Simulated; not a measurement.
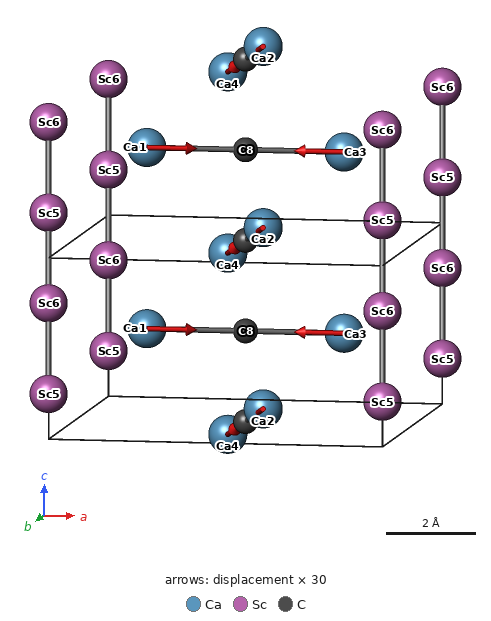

A relaxation of solid Ca2ScC (built on the KCuC2 type) (coarse preliminary run). The starting structure is drawn; red arrows show the displacements (the part carried along by the change of the cell is left out), 30 times their true length.

Style: ball-and-stick. Shown: the cell of the calculation, repeated 1 × 1 × 2 with one cell outlined, from a free direction.

Case: KCuC2 type (P4_2/mmc, No. 131).

Level of theory: DFT PBE, scalar-relativistic, plane waves, PAW. Settings: plane-wave cutoff 420 eV; k-point mesh 2 × 2 × 4; occupations gaussian; smearing width 0.1 eV; no spin polarisation; cell and atoms relaxed; force threshold 0.04 eV/Å; at most 70 steps.

Question: Which element moves most?

Answer: Calcium: up to 0.039 Å, against 0.000 Å for scandium.

Question: What did the optimiser do to the structure, and how much energy did it gain?

Answer: The largest moves relative to the cell, 0.039 Å, are those of Ca atoms. Sc and C stay in place. The drawn cell changes as follows: a = b 7.667 → 7.636 Å (−0.4 %), c 4.130 → 4.291 Å (+3.9 %); the volume changes by +3.1 %. Near-neighbour distances that change, for instance: Sc–Sc 2.065 → 2.145 Å, Ca–Ca 3.137 → 3.202 Å, C–Ca 2.265 → 2.217 Å. The space group stays P4_2/mmc (No. 131). The energy falls by 18.3 meV per atom in 3 accepted moves (4 points after the start). The largest force component goes from 0.48 to 0.023 eV/Å. The pressure goes from 0.58 to 0.26 GPa. At 1 point the geometry stayed and the basis and grid were re-selected for the new cell (energy shift of 0.3 meV per atom at most each time).

Limits of the set-up: the k-point mesh may be coarse for a cell with partly filled bands; without a dispersion correction the spacing of layers or molecules that only dispersion holds together is unreliable.

Timing: the PBE cell relaxation behind this (8 atoms in its input) needed 42 s on one thread of Arm Neoverse V1, with a peak memory of 0.48 GiB. Command: `dft run input.yaml --threads 1 --pin off --max-ram 2560MiB --backend cpu --events-out ev --progress --plain --runs-dir out`. The host was shared, so the time is rough. The program was a development build.
